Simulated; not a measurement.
# Where in k electrons pass: Pd/BeO/Pd

Electrons pass Pd/BeO/Pd along the stacking direction (PBE). Each point is one wave vector in the plane, which is kept on the way through; one spin is counted, at the Fermi level. The mesh has 18 × 18 points. The parts are Pd fcc (111), BeO wurtzite (0001) and Pd fcc (111). To fit on one net, parts of the stack are strained in the plane by up to 1.4 %. The barrier has eight atomic layers.

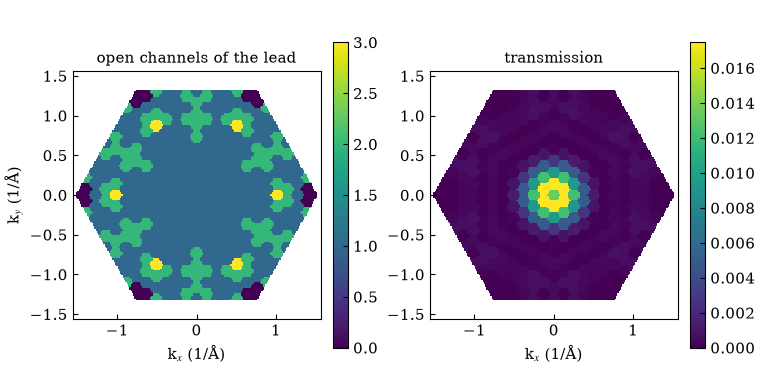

Averaged over the zone the lead offers 1.23 channels a cell and 0.0013 passes, 0.10 %. Over 4 % of the zone the lead has no channel at this energy, so nothing can pass there. PBE makes the gap of a barrier too small, which as a rule lets too much through.

Unless a measurement is named, the values are calculated.

The run (SCF, transmission and DOS, PBE, BePd4O, 24 atoms, k-mesh 12×12×1, cutoff 420 eV) took 2 min on 4 threads of Arm Neoverse V2, shared host.
